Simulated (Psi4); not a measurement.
# BSiH4O2F (SMILES O[SiH2]B(O)F), step by step

Wanted: a series of 15 runs (HF/def2-SVP, UHF/def2-SVP) of BFH4O2Si and its partners. 

The results are computed with Psi4 1.11.

## Step 1: The system as given

The species is BSiH4O2F (9 atoms), meant as a singlet with charge 0. SMILES: `O[SiH2]B(O)F`. The shape is that of a PBE0-D4/def2-TZVP optimisation. This is one conformer, not always the lowest.

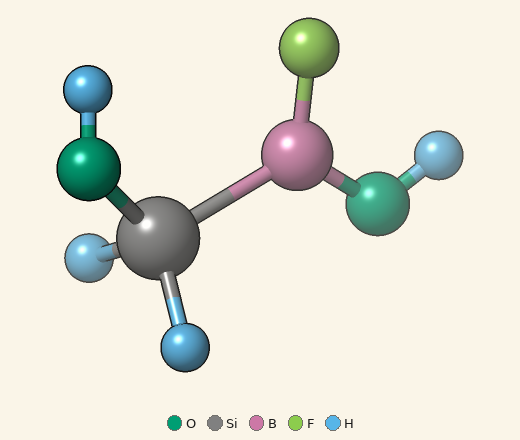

The structure, seen from a chosen angle (oxygen teal, silicon grey, boron pink, fluorine green, hydrogen blue).

## Step 2: A single-point energy at HF/def2-SVP (density fitting) (run 1)

The input, bfh4o2si.py:

```python
import psi4

psi4.set_memory(1600000000)
psi4.set_num_threads(1)
psi4.set_output_file('output.dat', False)

molecule = psi4.geometry("""
0 1
O
Si 1 1.653412
B 2 2.035192 1 110.93747
O 3 1.346818 2 121.61168 1 166.63083
F 3 1.342385 4 118.66064 2 -179.04612
H 1 0.957851 2 117.06518 3 36.64061
H 2 1.483959 1 106.41348 6 158.16817
H 2 1.492721 7 107.80384 1 -119.6527
H 4 0.964708 3 113.70778 5 -0.09296
units angstrom
symmetry c1
""")

options = {'basis': 'def2-SVP'}
psi4.set_options(options)

energy_value, wavefunction = psi4.energy('hf', return_wfn=True)
print(f'total energy {energy_value:.8f} hartree = {energy_value * 27.211386:.5f} eV')
for k, v in sorted(psi4.core.scalar_variables().items()):
    print(f'{k:45s} {v:18.10f}')
```

Started as:

```bash
python bfh4o2si.py
```

output.dat, cut to the lines that bear on the results:

```text
[...]
  Running in c1 symmetry.
[...]
  Nuclear repulsion =  215.356543410267022
[...]
  Multiplicity = 1
[...]
  Nalpha       = 24
  Nbeta        = 24
[...]
    Number of basis functions: 94
[...]
   @DF-RHF iter   1:  -564.79657314983388   -1.11093e+00   6.29279e-03 ADIIS/DIIS
[...]
   @DF-RHF iter   8:  -564.94983347858602   -3.12152e-08   4.44658e-07 DIIS
[...]
    Orbital Energies [Eh]
    ---------------------
    Doubly Occupied:
       1A    -68.767279     2A    -26.299706     3A    -20.591230
       4A    -20.547091     5A     -7.685985     6A     -6.136280
       7A     -4.247519     8A     -4.246480     9A     -4.246187
      10A     -1.594773    11A     -1.374686    12A     -1.317344
      13A     -0.804294    14A     -0.763279    15A     -0.748168
      16A     -0.710706    17A     -0.687933    18A     -0.625977
      19A     -0.588065    20A     -0.557692    21A     -0.548637
      22A     -0.543606    23A     -0.455879    24A     -0.424560
[...]
  @DF-RHF Final Energy:  -564.94983347858602
   => Energetics <=
    Nuclear Repulsion Energy =            215.3565434102670224
    One-Electron Energy =               -1211.5860288942003535
    Two-Electron Energy =                 431.2796520053473728
    Total Energy =                       -564.9498334785860152
[...]
 Multipole Moments:
 ------------------------------------------------------------------------------------
     Multipole            Electronic (a.u.)      Nuclear  (a.u.)        Total (a.u.)
 ------------------------------------------------------------------------------------
 L = 1.  Multiply by 2.5417464519 to convert [e a0] to [Debye]
 Dipole X            :         -0.3522437            0.0551252           -0.2971186
 Dipole Y            :         -5.5740574            4.6625212           -0.9115362
 Dipole Z            :          0.1876791            0.1775502            0.3652293
 Magnitude           :                                                    1.0259484
[...]
```

The script printed:

```text
total energy -564.94983348 hartree = -15373.06799 eV
CURRENT ENERGY                                   -564.9498334786
CURRENT REFERENCE ENERGY                         -564.9498334786
DD SOLVATION ENERGY                                 0.0000000000
HF KINETIC ENERGY                                 564.2979211567
HF POTENTIAL ENERGY                             -1129.2477546353
HF TOTAL ENERGY                                  -564.9498334786
HF VIRIAL RATIO                                     2.0011552627
NUCLEAR REPULSION ENERGY                          215.3565434103
ONE-ELECTRON ENERGY                             -1211.5860288942
PCM POLARIZATION ENERGY                             0.0000000000
PE ENERGY                                           0.0000000000
SCF ITERATION ENERGY                             -564.9498334786
SCF ITERATIONS                                      8.0000000000
SCF TOTAL ENERGY                                 -564.9498334786
TWO-ELECTRON ENERGY                               431.2796520053
```

It took 3.3 s on 1 thread of Intel Xeon Platinum 8259CL at 2.50GHz (Skylake/Cascade Lake), shared host; peak memory 0.22 GiB.

## Step 3: The distorted shape: the energy at HF/def2-SVP (density fitting) (run 2)

The input, job.inp:

```
memory 1.6 GB

molecule geom {
  0 1
  O
  Si 1 R2
  B 2 R3 1 A3
  O 3 R4 2 A4 1 D4
  F 3 R5 4 A5 2 D5
  H 1 R6 2 A6 3 D6
  H 2 R7 1 A7 6 D7
  H 2 R8 7 A8 1 D8
  H 4 R9 3 A9 5 D9

  R2 = 1.653412
  R3 = 2.035192
  A3 = 110.93747
  R4 = 1.346818
  A4 = 121.61168
  D4 = 166.63083
  R5 = 1.342385
  A5 = 118.66064
  D5 = -179.04612
  R6 = 0.957851
  A6 = 117.06518
  D6 = 36.64061
  R7 = 1.2614
  A7 = 106.41345
  D7 = 158.16817
  R8 = 1.492721
  A8 = 107.80385
  D8 = -119.65269
  R9 = 0.964708
  A9 = 113.70778
  D9 = -0.09296
  symmetry c1
}


energy("hf/def2-SVP")
```

Started as:

```bash
psi4 -n 1 job.inp job.out
```

job.out, cut to the lines that bear on the results:

```text
[...]
  Running in c1 symmetry.
[...]
  Nuclear repulsion =  216.537460763165399
[...]
  Multiplicity = 1
[...]
  Nalpha       = 24
  Nbeta        = 24
[...]
    Number of basis functions: 94
[...]
   @DF-RHF iter   1:  -564.77220500887256   -1.00190e+00   6.28798e-03 ADIIS/DIIS
[...]
   @DF-RHF iter   8:  -564.92620085905162   -3.13634e-08   4.30727e-07 DIIS
[...]
    Orbital Energies [Eh]
    ---------------------
    Doubly Occupied:
       1A    -68.746331     2A    -26.297172     3A    -20.589626
       4A    -20.543627     5A     -7.682204     6A     -6.123520
       7A     -4.235116     8A     -4.233250     9A     -4.232176
      10A     -1.592321    11A     -1.373108    12A     -1.314085
      13A     -0.804043    14A     -0.763517    15A     -0.753475
      16A     -0.708675    17A     -0.685568    18A     -0.632316
      19A     -0.586518    20A     -0.560709    21A     -0.554497
      22A     -0.542017    23A     -0.468896    24A     -0.421766
[...]
  @DF-RHF Final Energy:  -564.92620085905162
   => Energetics <=
    Nuclear Repulsion Energy =            216.5374607631653987
    One-Electron Energy =               -1214.0382551310813142
    Two-Electron Energy =                 432.5745935088643250
    Total Energy =                       -564.9262008590515052
[...]
 Multipole Moments:
 ------------------------------------------------------------------------------------
     Multipole            Electronic (a.u.)      Nuclear  (a.u.)        Total (a.u.)
 ------------------------------------------------------------------------------------
 L = 1.  Multiply by 2.5417464519 to convert [e a0] to [Debye]
 Dipole X            :         -0.0810198           -0.1117952           -0.1928150
 Dipole Y            :         -5.3981670            4.5601218           -0.8380452
 Dipole Z            :          0.2745610            0.1198646            0.3944256
 Magnitude           :                                                    0.9460808
[...]
```

Wall time 3.3 s (1 thread of Intel Xeon Platinum 8259CL at 2.50GHz (Skylake/Cascade Lake), shared host); peak memory 0.22 GiB.

Runs 3 to 13 aren't shown in full; the table further down has their settings and results.

## Step 4: BSiH3O2F: a single-point energy at UHF/def2-SVP (density fitting) (run 14)

The input, job.py:

```python
import psi4

psi4.set_memory('1600 MB')
psi4.set_num_threads(1)
psi4.set_output_file('psi4.out', False)

mol = psi4.geometry("""
0 2
O      1.152500     0.650100     1.703000
Si     0.837600    -0.439800     0.500200
B     -0.701500     0.194000    -0.670900
O     -0.968000    -0.381600    -1.859000
F     -1.488500     1.196900    -0.250400
H      0.401000     1.098100     2.092900
H      0.493300    -1.781600     1.056300
H     -1.731300    -0.002600    -2.311100
symmetry c1
""")

psi4.set_options({
    'basis': 'def2-SVP',
    'reference': 'uhf',
})

E, wfn = psi4.energy("scf", molecule=mol, return_wfn=True)
print('E =', round(E, 9))
```

Started as:

```bash
python job.py
```

psi4.out, cut to the lines that bear on the results:

```text
[...]
  Running in c1 symmetry.
[...]
  Nuclear repulsion =  204.860026232180815
[...]
  Multiplicity = 2
[...]
  Nalpha       = 24
  Nbeta        = 23
[...]
    Number of basis functions: 89
[...]
   @DF-UHF iter   1:  -564.16840953563292   -1.13044e+00   6.62768e-03 ADIIS/DIIS
[...]
   @DF-UHF iter  10:  -564.32772678125411   -1.95501e-07   9.76373e-07 DIIS
[...]
   @S^2 Observed:                7.570877546E-01
[...]
    Orbital Energies [Eh]
    ---------------------
    Alpha Occupied:
       1A    -68.773231     2A    -26.298969     3A    -20.589660
       4A    -20.548556     5A     -7.689346     6A     -6.144228
       7A     -4.260216     8A     -4.251745     9A     -4.250310
      10A     -1.594630    11A     -1.373549    12A     -1.319990
      13A     -0.804690    14A     -0.762564    15A     -0.748457
      16A     -0.711835    17A     -0.687679    18A     -0.627954
      19A     -0.586737    20A     -0.557438    21A     -0.547955
      22A     -0.530621    23A     -0.429869    24A     -0.326116
    Alpha Virtual:
      25A      0.125916    26A      0.143903    27A      0.177461
[...]
  @DF-UHF Final Energy:  -564.32772678125411
   => Energetics <=
    Nuclear Repulsion Energy =            204.8600262321808145
    One-Electron Energy =               -1190.0155542514401077
    Two-Electron Energy =                 420.8278012380051223
    Total Energy =                       -564.3277267812541140
  UHF NO Occupations:
  HONO-2 :   22  A 1.9996941
  HONO-1 :   23  A 1.9969310
[...]
 Multipole Moments:
 ------------------------------------------------------------------------------------
     Multipole            Electronic (a.u.)      Nuclear  (a.u.)        Total (a.u.)
 ------------------------------------------------------------------------------------
 L = 1.  Multiply by 2.5417464519 to convert [e a0] to [Debye]
 Dipole X            :         -2.2341962            1.4141623           -0.8200339
 Dipole Y            :          2.2833346           -2.1302719            0.1530626
 Dipole Z            :         -2.0892529            1.6698340           -0.4194189
 Magnitude           :                                                    0.9337002
[...]
```

On the terminal:

```text
E = -564.327726781
```

Wall time 4.2 s (1 thread of Intel Xeon Platinum 8259CL at 2.50GHz (Skylake/Cascade Lake), shared host); peak memory 0.22 GiB.

[end of part 1 of 2]
